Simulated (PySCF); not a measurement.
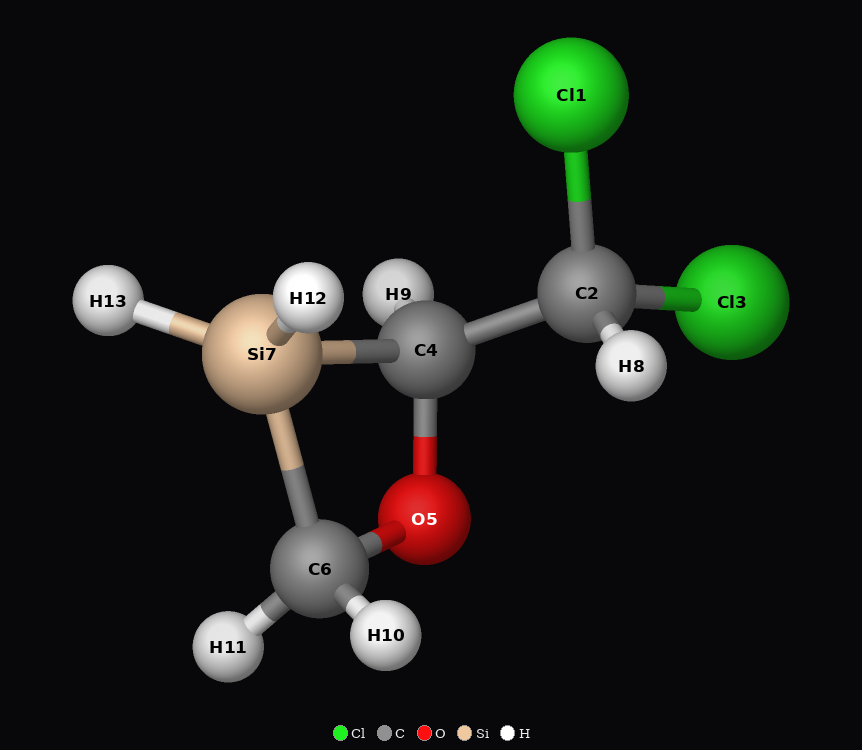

The computed structure is the end point of a GFN2-xTB optimisation. No frequency run is at hand to confirm it as a minimum. Properties computed with B3LYP/pcJ-1 indirect spin-spin coupling, non-relativistic, gas phase (PySCF 2.14.0). Isotopes: 13C, 1H, 17O, 29Si.

Give the spin–spin coupling constants of these pairs, with the number of bonds between them: C4/Si7, C6/Si7, Si7/H12, Si7/H13, C2/Si7, O5/Si7, Si7/H9, Si7/H10, Si7/H11, Si7/H8.

| pair | bonds apart | J (Hz) |
| --- | --- | --- |
| C4, Si7 | 1 | −44.1 |
| C6, Si7 | 1 | −44.0 |
| Si7, H12 | 1 | −234.3 |
| Si7, H13 | 1 | −232.9 |
| C2, Si7 | 2 | −3.0 |
| O5, Si7 | 2 | 6.2 |
| Si7, H9 | 2 | 3.4 |
| Si7, H10 | 2 | 0.8 |
| Si7, H11 | 2 | 4.0 |
| Si7, H8 | 3 | −1.3 |

The geometry is semi-empirical. Around Si such bond lengths and angles can be off by a tenth of an ångström or more and by several degrees, and values that hang on the shape move with them.

Time and hardware: the B3LYP/pcJ-1 indirect spin-spin coupling run behind this (13 atoms in its input) took 1.8 min (wall time) on one thread of Arm Neoverse N1, with a peak memory of 1 GiB. The host was shared with other jobs.
